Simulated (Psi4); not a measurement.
TiH3ClO3: single-point calculation

TiH3ClO3, computed with B3LYP/def2-TZVPP, RKS, dispersion D4 (Psi4 1.11).

The geometry was optimised with PBE0/def2-TZVP.

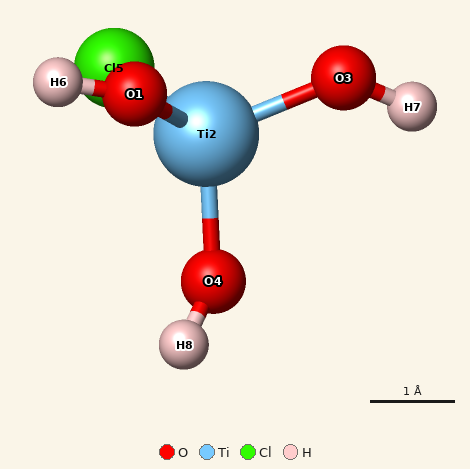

*The structure (ball-and-stick view, seen at a tilt; atoms are numbered from 1 in the order of the input). Sticks mark near contacts.*

**The input (clh3o3ti.py)**
```python
import psi4

psi4.set_memory('3300 MB')
psi4.set_num_threads(2)
psi4.set_output_file('output.dat', False)

with open('clh3o3ti.xyz') as f:
    atoms = ''.join(f.readlines()[2:])
geom = psi4.geometry('0 1\n' + atoms + 'symmetry c1')

psi4.set_options({
    'basis': 'def2-TZVPP',
    'reference': 'rks',
    'scf_type': 'df',
    'dft_radial_points': 99,
    'dft_spherical_points': 590,
})

energy_value, wavefunction = psi4.energy("b3lyp-d4", molecule=geom, return_wfn=True)
print('E =', round(energy_value, 9))
for k, v in sorted(psi4.core.scalar_variables().items()):
    print(f'{k:45s} {v:18.10f}')
```

**File clh3o3ti.xyz**
```
8
ClH3O3Ti
O     -0.977841     1.088514     0.826810
Ti     0.106822     0.275644    -0.326574
O      1.735159     0.194036     0.401540
O     -0.458900    -1.368461    -0.707134
Cl     0.138855     1.443453    -2.213801
H     -1.778969     1.606782     0.739541
H      2.420709    -0.469903     0.307295
H     -1.227782    -1.905601    -0.516105
```

Hardware: 2 threads of Intel Xeon @ 2.50GHz (Skylake/Cascade Lake), 189 GiB of memory available, shared host.

Command:
```bash
python clh3o3ti.py
```

**The program's output**
```
Psi4 1.11 release

   => Loading Basis Set <=

    Name: DEF2-TZVPP
    Role: ORBITAL
    Keyword: BASIS

   => B3LYP-D4(BJ,EEQ)ATM: Empirical Dispersion <=

        a1 =       0.408680
        a2 =       4.538071
       alp =      16.000000
        s6 =       1.000000
        s8 =       2.029294
        s9 =       1.000000
        ga =       3.000000
        gc =       2.000000
        wf =       6.000000

         ---------------------------------------------------------
                                   SCF
                              RKS Reference
                        2 Threads,   3147 MiB Core
         ---------------------------------------------------------

  ==> Geometry <==

    Molecular point group: c1
    Full point group: C1

    Geometry (in Angstrom), charge = 0, multiplicity = 1:

       Center              X                  Y                   Z               Mass
    ------------   -----------------  -----------------  -----------------  -----------------
         O           -1.083572090468     0.628976384263     1.455527075030    15.994914619570
         TI           0.001090909532    -0.183893615736     0.302143075030    47.947941980000
         O            1.629427909532    -0.265501615736     1.030257075030    15.994914619570
         O           -0.564631090468    -1.827998615737    -0.078416924970    15.994914619570
         CL           0.033123909532     0.983915384264    -1.585083924970    34.968852682000
         H           -1.884700090468     1.147244384264     1.368258075030     1.007825032230
         H            2.314977909532    -0.929440615736     0.936012075030     1.007825032230
         H           -1.333513090468    -2.365138615736     0.112612075030     1.007825032230

  Running in c1 symmetry.

  Rotational constants: A =      0.10992  B =      0.06759  C =      0.06691 [cm^-1]
  Rotational constants: A =   3295.34574  B =   2026.30676  C =   2006.01080 [MHz]
  Nuclear repulsion =  388.528387692269177

  Charge       = 0
  Multiplicity = 1
  Electrons    = 66
  Nalpha       = 33
  Nbeta        = 33

  ==> Algorithm <==

  SCF Algorithm Type is DF.
  DIIS enabled.
  MOM disabled.
  Fractional occupation disabled.
  Guess Type is SAD.
  Energy threshold   = 1.00e-06
  Density threshold  = 1.00e-06
  Integral threshold = 1.00e-12

  ==> Primary Basis <==

  Basis Set: DEF2-TZVPP
    Blend: DEF2-TZVPP
    Number of shells: 83
    Number of basis functions: 241
    Number of Cartesian functions: 281
    Spherical Harmonics?: true
    Max angular momentum: 4

  ==> DFT Potential <==

   => LibXC <=

    Version 7.1.2

   => Composite Functional: B3LYP-D4BJEEQATM <=

    B3LYP-d4bjeeqatm Hyb-GGA Exchange-Correlation Functional

    Deriv               =              1
    GGA                 =           TRUE
    Meta                =          FALSE

    Exchange Hybrid     =           TRUE
    MP2 Hybrid          =          FALSE

   => Exchange Functionals <=

    0.0800   Slater exchange
    0.7200         Becke 88

   => Exact (HF) Exchange <=

    0.2000               HF

   => Correlation Functionals <=

    0.1900   Vosko, Wilk & Nusair (VWN5_RPA)
    0.8100   Lee, Yang & Parr

   => LibXC Density Thresholds  <==

    XC_HYB_GGA_XC_B3LYP:  1.00E-15

   => Molecular Quadrature <=

    Radial Scheme          =       TREUTLER
    Pruning Scheme         =           NONE
    Nuclear Scheme         =       TREUTLER

    Blocking Scheme        =         OCTREE
    BS radius alpha        =              1
    Pruning alpha          =              1
    Radial Points          =             99
    Spherical Points       =            590
    Total Points           =         446564
    Total Blocks           =           3259
    Max Points             =            256
    Max Functions          =            223
    Weights Tolerance      =       1.00E-15

   => Loading Basis Set <=

    Name: (DEF2-TZVPP AUX)
    Role: JKFIT
    Keyword: DF_BASIS_SCF

  ==> Integral Setup <==

  DFHelper Memory: AOs need 0.293 GiB; user supplied 0.359 GiB.
  SCF_SUBTYPE=INCORE selected. In-core MEM_DF algorithm will be used.
  Using in-core AOs.

  ==> MemDFJK: Density-Fitted J/K Matrices <==

    J tasked:                   Yes
    K tasked:                   Yes
    wK tasked:                   No
    Memory [MiB]:               367
    Algorithm:                 Core
    Schwarz Cutoff:           1E-12
    Mask sparsity (%):       7.3036
    Fitting Condition:        1E-10

   => Auxiliary Basis Set <=

  Basis Set: (DEF2-TZVPP AUX)
    Blend: DEF2-UNIVERSAL-JKFIT
    Number of shells: 189
    Number of basis functions: 677
    Number of Cartesian functions: 871
    Spherical Harmonics?: true
    Max angular momentum: 6

  Cached 100.0% of DFT collocation blocks in 1.946 [GiB].

  Minimum eigenvalue in the overlap matrix is 8.3457012645E-04.
  Reciprocal condition number of the overlap matrix is 1.4539442243E-04.
    Using symmetric orthogonalization.

  ==> Pre-Iterations <==

  SCF Guess: Superposition of Atomic Densities via on-the-fly atomic UHF (no occupation information).

   -------------------------
    Irrep   Nso     Nmo
   -------------------------
     A        241     241
   -------------------------
    Total     241     241
   -------------------------

  ==> Iterations <==

                           Total Energy        Delta E     RMS |[F,P]|

   @DF-RKS iter SAD: -1536.39095753419770   -1.53639e+03   0.00000e+00
   @DF-RKS iter   1: -1536.80612252607921   -4.15165e-01   6.16964e-03 ADIIS/DIIS
   @DF-RKS iter   2: -1527.02955211346489    9.77657e+00   2.40896e-02 ADIIS/DIIS
   @DF-RKS iter   3: -1536.99141812953644   -9.96187e+00   5.07841e-03 ADIIS/DIIS
   @DF-RKS iter   4: -1537.39541788509132   -4.04000e-01   2.68433e-03 ADIIS/DIIS
   @DF-RKS iter   5: -1537.55202663476234   -1.56609e-01   4.44057e-04 ADIIS/DIIS
   @DF-RKS iter   6: -1537.55769439271739   -5.66776e-03   1.32365e-04 ADIIS/DIIS
   @DF-RKS iter   7: -1537.55799471179580   -3.00319e-04   5.68688e-05 DIIS
   @DF-RKS iter   8: -1537.55805900311930   -6.42913e-05   1.85360e-05 DIIS
   @DF-RKS iter   9: -1537.55806728459925   -8.28148e-06   2.74527e-06 DIIS
   @DF-RKS iter  10: -1537.55806745526070   -1.70661e-07   7.59115e-07 DIIS
  Energy and wave function converged.

  ==> Post-Iterations <==

   Electrons on quadrature grid:
      Ntotal   =   65.9999991481 ; deviation = -8.519e-07

    Orbital Energies [Eh]
    ---------------------

    Doubly Occupied:

       1A   -178.935692     2A   -101.496174     3A    -19.972281
       4A    -19.147964     5A    -19.146205     6A    -19.141269
       7A    -16.683577     8A    -16.683007     9A    -16.682593
      10A     -9.430334    11A     -7.187294    12A     -7.185467
      13A     -7.185192    14A     -2.436248    15A     -1.554425
      16A     -1.551018    17A     -1.546649    18A     -0.993806
      19A     -0.986589    20A     -0.982150    21A     -0.788197
      22A     -0.521317    23A     -0.512948    24A     -0.507912
      25A     -0.388004    26A     -0.379930    27A     -0.372428
      28A     -0.362798    29A     -0.356301    30A     -0.351284
      31A     -0.341724    32A     -0.315437    33A     -0.311487

    Virtual:

      34A     -0.082336    35A     -0.075322    36A     -0.052426
      37A     -0.044201    38A     -0.029445    39A     -0.016925
      40A      0.032648    41A      0.039905    42A      0.080139
      43A      0.094103    44A      0.111849    45A      0.119019
      46A      0.121930    47A      0.134884    48A      0.164541
      49A      0.170309    50A      0.176918    51A      0.194680
      52A      0.280236    53A      0.310693    54A      0.313148
      55A      0.358157    56A      0.391952    57A      0.404765
      58A      0.408858    59A      0.431397    60A      0.439659
      61A      0.454135    62A      0.464121    63A      0.467939
      64A      0.479919    65A      0.487309    66A      0.504936
      67A      0.512687    68A      0.530001    69A      0.559150
      70A      0.570857    71A      0.580380    72A      0.588874
      73A      0.592519    74A      0.612491    75A      0.647012
      76A      0.654958    77A      0.661309    78A      0.671427
      79A      0.701200    80A      0.728881    81A      0.739964
      82A      0.777609    83A      0.807185    84A      0.849452
      85A      0.898017    86A      0.923581    87A      0.946922
      88A      0.976289    89A      1.009161    90A      1.020807
      91A      1.075605    92A      1.097923    93A      1.173062
      94A      1.210439    95A      1.231684    96A      1.245818
      97A      1.271073    98A      1.286435    99A      1.330802
     100A      1.390781   101A      1.427743   102A      1.451307
     103A      1.473470   104A      1.581923   105A      1.623066
     106A      1.648347   107A      1.684345   108A      1.731032
     109A      1.750745   110A      1.772616   111A      1.779076
     112A      1.792802   113A      1.810321   114A      1.821883
     115A      1.849102   116A      1.865135   117A      1.886757
     118A      1.908659   119A      1.917286   120A      1.954096
     121A      1.978224   122A      2.016885   123A      2.050925
     124A      2.096995   125A      2.104920   126A      2.110432
     127A      2.128315   128A      2.158653   129A      2.195710
     130A      2.243539   131A      2.250044   132A      2.270884
     133A      2.285747   134A      2.306790   135A      2.310105
     136A      2.324233   137A      2.368271   138A      2.458366
     139A      2.487349   140A      2.522414   141A      2.564298
     142A      2.579582   143A      2.609508   144A      2.645274
     145A      2.796207   146A      2.806226   147A      2.849220
     148A      2.916637   149A      2.934582   150A      2.941911
     151A      2.961396   152A      2.970548   153A      3.014309
     154A      3.050115   155A      3.078445   156A      3.096497
     157A      3.106549   158A      3.160089   159A      3.200371
     160A      3.234931   161A      3.254580   162A      3.265212
     163A      3.295980   164A      3.318306   165A      3.330598
     166A      3.338166   167A      3.375826   168A      3.390589
     169A      3.396537   170A      3.450741   171A      3.477751
     172A      3.532183   173A      3.681391   174A      3.696805
     175A      3.720119   176A      3.740191   177A      3.789338
     178A      3.824374   179A      3.845014   180A      3.923786
     181A      3.941649   182A      4.060628   183A      4.090452
     184A      4.104733   185A      4.300551   186A      4.312887
     187A      4.354883   188A      4.370778   189A      4.400336
     190A      4.424727   191A      4.881135   192A      4.929584
     193A      4.967817   194A      5.175518   195A      5.181112
     196A      5.203694   197A      5.213890   198A      5.237168
     199A      5.250938   200A      5.543424   201A      5.556643
     202A      5.577747   203A      5.654501   204A      5.672914
     205A      5.759679   206A      6.355812   207A      6.382186
     208A      6.387827   209A      6.431001   210A      6.490894
     211A      6.519633   212A      6.583871   213A      6.595017
     214A      6.600543   215A      6.630167   216A      6.653397
     217A      6.664398   218A      6.679349   219A      6.692499
     220A      6.718494   221A      6.795869   222A      6.867830
     223A      6.906827   224A      7.236421   225A      7.258842
     226A      7.280278   227A      7.417892   228A      7.471330
     229A      7.513302   230A      8.071390   231A      8.075424
     232A      8.183983   233A      8.187685   234A      8.252552
     235A     10.770721   236A     10.776089   237A     11.238848
     238A     25.002805   239A     43.642900   240A     43.703439
     241A     43.722519

    Final Occupation by Irrep:
              A
    DOCC [    33 ]
    NA   [    33 ]
    NB   [    33 ]

  @DF-RKS Final Energy: -1537.55806745526070

   => Energetics <=

    Nuclear Repulsion Energy =            388.5283876922691775
    One-Electron Energy =               -2887.4488515249413467
    Two-Electron Energy =                1039.8496789284656643
    DFT Exchange-Correlation Energy =     -78.4760571684990964
    Empirical Dispersion Energy =          -0.0112253825549412
    VV10 Nonlocal Energy =                  0.0000000000000000
    Total Energy =                      -1537.5580674552606979

Computation Completed

Properties will be evaluated at   0.000000,   0.000000,   0.000000 [a0]

Properties computed using the SCF density matrix

 Multipole Moments:

 ------------------------------------------------------------------------------------
     Multipole            Electronic (a.u.)      Nuclear  (a.u.)        Total (a.u.)
 ------------------------------------------------------------------------------------

 L = 1.  Multiply by 2.5417464519 to convert [e a0] to [Debye]
 Dipole X            :          0.2883945           -0.8812378           -0.5928434
 Dipole Y            :          1.4964507           -2.2348348           -0.7383841
 Dipole Z            :         -2.1365181            2.6012854            0.4647673
 Magnitude           :                                                    1.0548379

 ------------------------------------------------------------------------------------

	total time  =         41 seconds =       0.68 minutes
```

**Standard output**
```
E = -1537.558067455
B3LYP-D4(BJ,EEQ)ATM DISPERSION CORRECTION ENERGY      -0.0112253826
CURRENT ENERGY                                  -1537.5580674553
CURRENT REFERENCE ENERGY                        -1537.5580674553
DD SOLVATION ENERGY                                 0.0000000000
DFT FUNCTIONAL TOTAL ENERGY                     -1537.5468420727
DFT TOTAL ENERGY                                -1537.5580674553
DFT VV10 ENERGY                                     0.0000000000
DFT XC ENERGY                                     -78.4760571685
DISPERSION CORRECTION ENERGY                       -0.0112253826
GRID ELECTRONS ALPHA                               32.9999995741
GRID ELECTRONS BETA                                32.9999995741
GRID ELECTRONS TOTAL                               65.9999991481
NUCLEAR REPULSION ENERGY                          388.5283876923
ONE-ELECTRON ENERGY                             -2887.4488515249
PCM POLARIZATION ENERGY                             0.0000000000
PE ENERGY                                           0.0000000000
SCF ITERATION ENERGY                            -1537.5580674553
SCF ITERATIONS                                     10.0000000000
SCF TOTAL ENERGY                                -1537.5580674553
TWO-ELECTRON ENERGY                              1039.8496789285
XC GRID RADIAL POINTS                              99.0000000000
XC GRID SPHERICAL POINTS                          590.0000000000
XC GRID TOTAL POINTS                           446564.0000000000
```

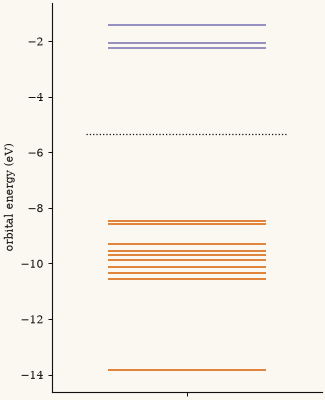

*Orbital energies near the frontier; the dotted line parts filled from empty levels, and levels within 0.02 eV of each other stand side by side.*

Highest filled −8.48 eV, lowest empty −2.24 eV, 6.24 eV apart.

**Results in brief**

- outcome: converged
- total energy: −1537.558067 hartree
- dispersion energy: −0.011225 hartree
- basis functions: 241
- HOMO: −8.48 eV
- LUMO: −2.24 eV
- dipole moment: 2.68 D
- wall time: 44 s (CPU time 2.2 min)
- peak memory: 2.6 GiB
